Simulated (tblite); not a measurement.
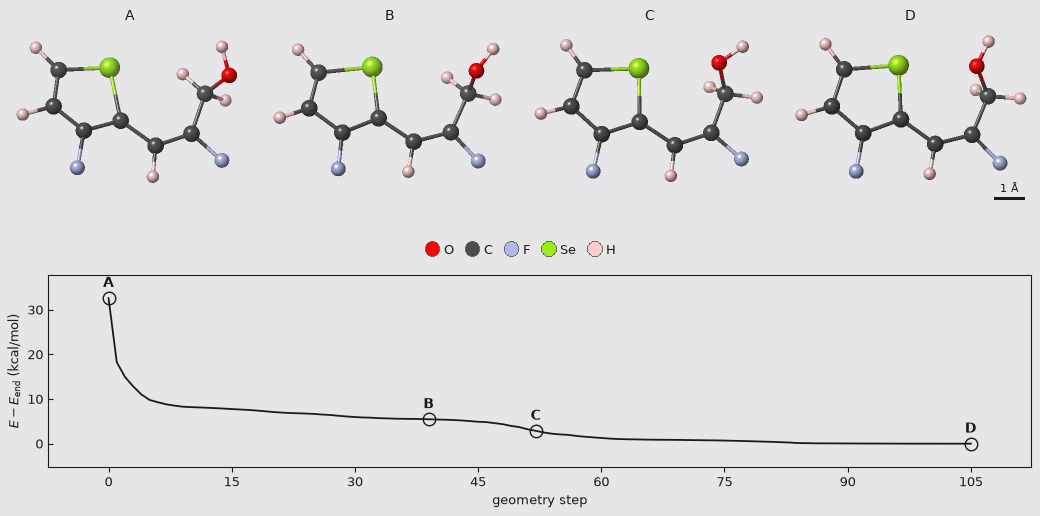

Frames of a relaxation of C7H6F2OSe, marked on the history of the run. The picture is a ball-and-stick view, seen at a tilt.

Level of theory: GFN2-xTB geometry optimisation, gas phase (tblite). 

**Describe the path.**

After 105 geometry steps the energy has fallen by 32.6 kcal/mol. The atom that moves furthest after the best rigid fit is the O atom (1.16 Å). By element the largest moves are O 1.16 Å, H 1.01 Å, Se 0.61 Å, F 0.37 Å, C 0.33 Å. Among the contacts that change: O–Se 4.246 → 2.709 Å, C–Se 1.977 → 1.872 Å, C–Se 1.765 → 1.851 Å, C–C 1.334 → 1.408 Å. Among the angles between lasting bonds that change: Se–C–C 98.8° → 108.7°, Se–C–C 104.4° → 112.7°, C–C–C 120.9° → 113.1°. Among other motions, torsion angles change about C–C by about 60°, C–O by about 50°. From step 0 to 39: the O atom moves most (0.48 Å), energy −27.2 kcal/mol. From step 39 to 52: the O atom moves most (0.71 Å), energy −2.59 kcal/mol. From step 52 to 105: an H atom moves most (0.60 Å), energy −2.89 kcal/mol.
